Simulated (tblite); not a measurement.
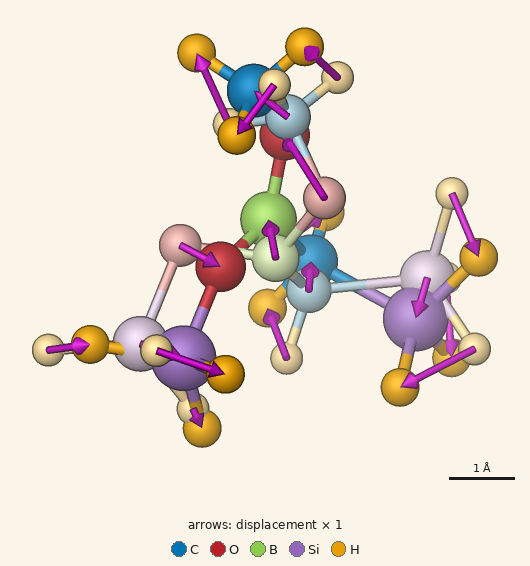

This is a relaxation of C2H11BO2Si2. The starting structure is drawn faded, the final one solid; purple arrows show the displacements, at their true length. The two geometries are superimposed by the best rigid fit.

A ball-and-stick model, seen at a tilt.

These are results of GFN2-xTB geometry optimisation, gas phase in tblite 0.8.0, not measurements. 

Describe the change and its energy.

Answer. After 206 geometry steps the energy has fallen by 198.6 kJ/mol. An O atom moves most after the best rigid fit: 1.67 Å. Largest moves by element: O 1.67 Å, H 1.39 Å, B 0.86 Å, Si 0.72 Å, C 0.68 Å. Near-neighbour distances that change, for instance: B–Si 2.546 → 2.858 Å, B–O 1.489 → 1.349 Å, O–Si 1.721 → 1.605 Å, B–O 1.465 → 1.350 Å. Among the angles between lasting bonds that change: B–O–Si 104.8° → 150.5°, C–O–B 106.5° → 123.5°, C–B–O 114.2° → 121.6°. Among other motions, groups turn about C–O by about 110°, O–Si by about 35°. Cost: 2.6 s on 1 thread of Arm Neoverse N1, on a shared host.
